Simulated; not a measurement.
CH$_{7}$BFN: several calculations on one system

**1. Relaxation**

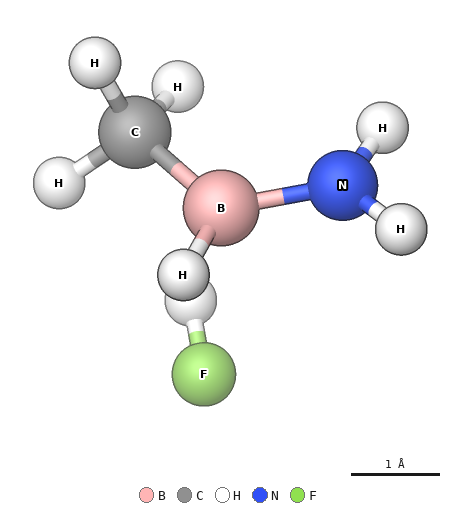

This is the input geometry for a relaxation of CH7BFN. The picture is a ball-and-stick view, seen at a tilt.

The run was meant to prepare an end point of a later path (reaction) calculation, from a guessed geometry; whether the relaxed structure still is that end point isn't judged here.

Level of theory: RKS PBE/6-31G*.

Input file:
```yaml
crystal:
  periodic: [false, false, false]
  atoms:
    - { symbol: B, position_ang: [-0.09249, 0.113837, 0.199546] }
    - { symbol: C, position_ang: [-0.107856, 0.179704, 1.795492] }
    - { symbol: H, position_ang: [-1.082087, -0.059549, 2.26462] }
    - { symbol: H, position_ang: [0.674645, -0.440408, 2.270258] }
    - { symbol: H, position_ang: [0.136714, 1.217482, 2.094591] }
    - { symbol: H, position_ang: [0.942627, 0.164057, -0.42069] }
    - { symbol: "N", position_ang: [-1.286692, 0.206507, -0.534299] }
    - { symbol: H, position_ang: [-2.210004, 0.213627, -0.102184] }
    - { symbol: H, position_ang: [-1.331824, 0.195995, -1.550909] }
    - { symbol: F, position_ang: [0.260804, -2.38336, 0.367995] }
    - { symbol: H, position_ang: [-0.174736, -2.025294, 1.11568] }
basis:
  gaussian: { orbitals: "6-31G*" }
hamiltonian:
  xc: pbe
relax:
  f_tol: 0.03
  max_steps: 50
```

Command:
```bash
dft run input.yaml --threads 1 --pin off --max-ram 2048MiB --backend cpu --events-out ev --progress --plain --runs-dir out
```

Where does the relaxation end?

Answer. After 15 accepted moves (18 points after the start) the energy has fallen by 0.238 eV. Largest force component: 0.4 eV/Å at the start, 0.025 eV/Å at the end. The line search rejected the trial steps at points 3, 6, 16 of the run, counted from 0. The largest move after the best rigid fit is that of H11, 1.20 Å. By element the largest moves are H 1.20 Å, N 0.39 Å, F 0.29 Å, C 0.24 Å, B 0.19 Å. Among the contacts that change: B1–C2 1.597 → 1.570 Å, F10–H11 0.936 → 0.961 Å, B1–N7 1.405 → 1.425 Å. Bond angles that change, for instance: B1–C2–H4 113.5° → 110.1°.

Final geometry:

```xyz
11

B    -0.0203    0.1934    0.3570
C    -0.0694    0.3901    1.9143
H    -1.0663    0.2463    2.3689
H     0.6332   -0.3063    2.4067
H     0.2803    1.4071    2.1756
H     0.9915    0.3267   -0.2865
N    -1.1890   -0.1454   -0.3847
H    -2.1192   -0.1536    0.0381
H    -1.2143   -0.1363   -1.4039
F     0.0327   -2.5665    0.3352
H    -0.5301   -1.8731   -0.0206
```

The end point in the same view:

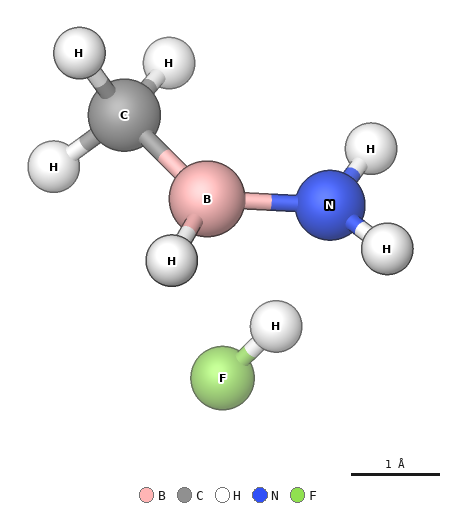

**2. Relaxation**

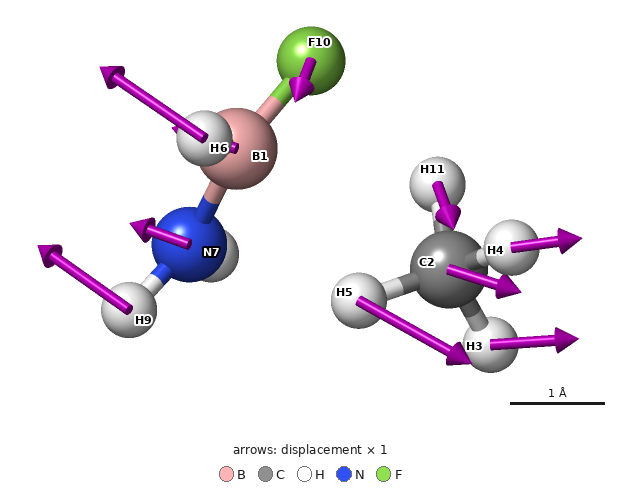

A relaxation of CH7BFN. The starting structure is drawn; purple arrows show the displacements, at their true length. The two geometries are superimposed by the best rigid fit.

Style: ball-and-stick. Shown at a tilt.

The run was meant to prepare an end point of a later path (reaction) calculation, from a guessed geometry; whether the relaxed structure still is that end point isn't judged here.

These are results of RKS PBE/6-31G* in the program, not measurements. Set-up: no spin polarisation; force threshold 0.03 eV/Å; at most 50 steps.

> Which element moves most?

Hydrogen: up to 1.56 Å, against 0.88 Å for carbon.

> Describe the change and its energy.

After 26 accepted moves (30 points after the start) the energy has fallen by 20.6 kJ/mol. Largest force component: 0.67 eV/Å at the start, 0.0058 eV/Å at the end. The line search rejected the trial steps at points 4, 9, 16, 25 of the run, counted from 0. The forces were under the threshold at step 6 (counted from 0), but the run went on from there. The largest move after the best rigid fit is that of an H atom, 1.56 Å. By element the largest moves are H 1.56 Å, C 0.88 Å, B 0.78 Å, N 0.75 Å, F 0.59 Å. Among the contacts that change: B–F 1.342 → 1.354 Å. Cost: 78 s on 1 thread of Arm Neoverse V1, on a shared host, peak memory 0.15 GiB.

**3. Path**

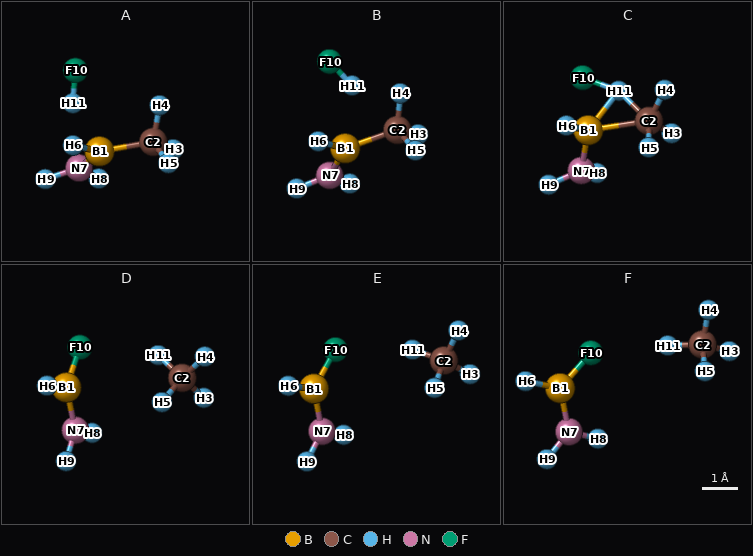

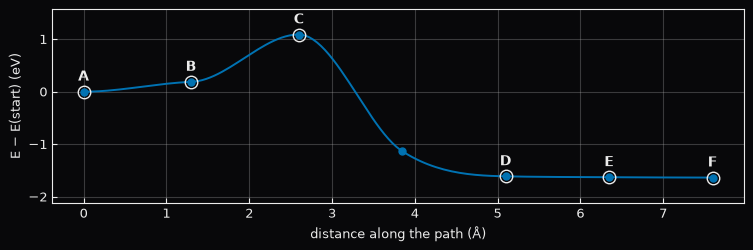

A nudged-elastic-band calculation for CH$_{7}$BFN. Images are numbered from 0 (start) to 6 (end). Frames A to F are images 0, 1, 2, 4, 5, 6. Style: ball-and-stick. Shown at a tilt.

These are results of RKS PBE/6-31G*, not measurements. Set-up: 5 movable images; climbing image; force threshold 0.05 eV/Å; iteration limit 60; starting path through a guess of the saddle point.

### Read off the barrier and say what moves.

Breaking: B1–C2 (1.57 → 1.78 at the top → 4.46 Å), F10–H11 (0.96 → 1.19 at the top → 2.43 Å). Forming: B1–F10 (2.76 → 1.73 at the top → 1.35 Å), C2–H11 (3.01 → 1.37 at the top → 1.10 Å). The energy climbs by 1.09 eV to image 2 and then falls by 2.72 eV, so the end point sits at −1.64 eV. The band converged in 18 iterations. The largest component of the band force went from 23 to 0.018 eV/Å. The climbing image converged on the top of the path. Its vibrational analysis gives one imaginary mode (939i cm⁻¹), as a transition state must have.
